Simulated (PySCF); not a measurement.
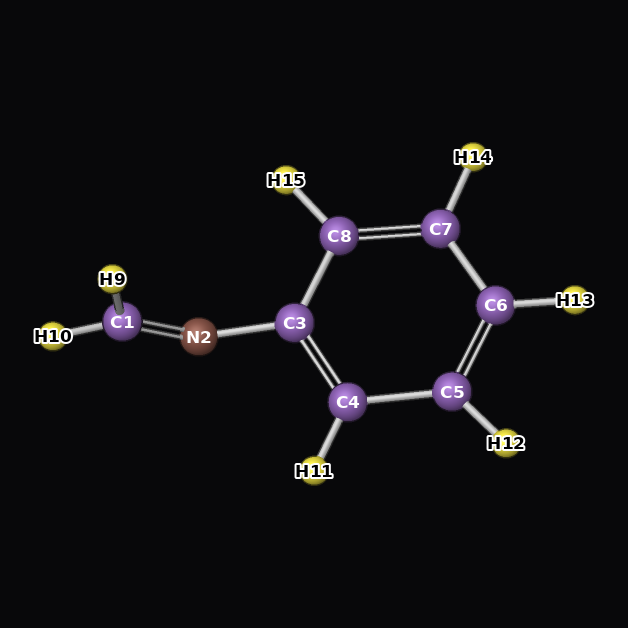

The questions are on isotropic NMR shieldings of the C atoms. Geometry: a frame of a GFN2-xTB molecular-dynamics simulation, not a minimum. Method: GIAO PBE0/pcSseg-1 NMR shielding, non-relativistic, gas phase (PySCF 2.14.0).

### Which C atom is the most shielded (lowest chemical shift)?

C4 (70.4 ppm).

### Which C atom is the least shielded (highest chemical shift)?

C3 (33.2 ppm).

### How wide is the range of C shifts?

37.2 ppm.

Give the isotropic NMR shieldings of the C atoms atom by atom.

```json
{"atom": "C1", "σ (ppm)": "42.2"}
{"atom": "C3", "σ (ppm)": "33.2"}
{"atom": "C4", "σ (ppm)": "70.4"}
{"atom": "C5", "σ (ppm)": "41.8"}
{"atom": "C6", "σ (ppm)": "55.3"}
{"atom": "C7", "σ (ppm)": "50.6"}
{"atom": "C8", "σ (ppm)": "68.9"}
```

Cost: the PBE0/pcSseg-1 NMR shielding run behind this (15 atoms in its input) took 56 s (wall time) on one thread (processor not recorded).
